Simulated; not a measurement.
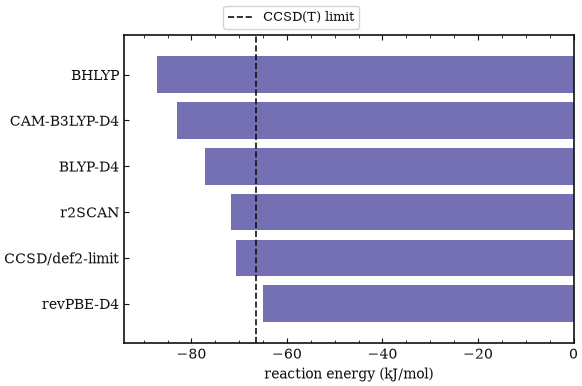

Electronic reaction energy of C₂H₅FGaI (FC(I)[CH2][GaH2]) + CH₄O (CO) → CH₅GaO (C[O][GaH2]) + C₂H₄FI (CC(F)I) (SMILES in brackets) at several levels (functionals in def2-TZVPP unless a basis is named), isolated molecules at PBE0-D4 triple-zeta geometries, minima by their frequencies, no zero-point or thermal terms. The line is frozen-core CCSD(T) at the basis limit (MP2 extrapolated from triple and quadruple zeta, plus CCSD(T) less MP2 in a smaller set). No dispersion term is added to BHLYP and r2SCAN. Core potentials past Kr. The limit lies 5.8 kJ/mol from CCSD(T)/def2-TZVPP, so the line itself is uncertain by a part of that.

### Which level comes closest to the line (CCSD(T) limit), and which misses most?

Closest revPBE-D4 (−65.0 kJ/mol), against −66.5 kJ/mol; farthest BHLYP (−87.1 kJ/mol).

### What range do the values span, the line included?

From −87.1 kJ/mol (BHLYP) to −65.0 kJ/mol (revPBE-D4).

Note: no scalar relativity up to krypton; outer-core shells are correlated without core-valence functions, which makes the correlated values less sure; spin-orbit coupling is left out, and with I it can shift these values; one conformer of each flexible molecule.
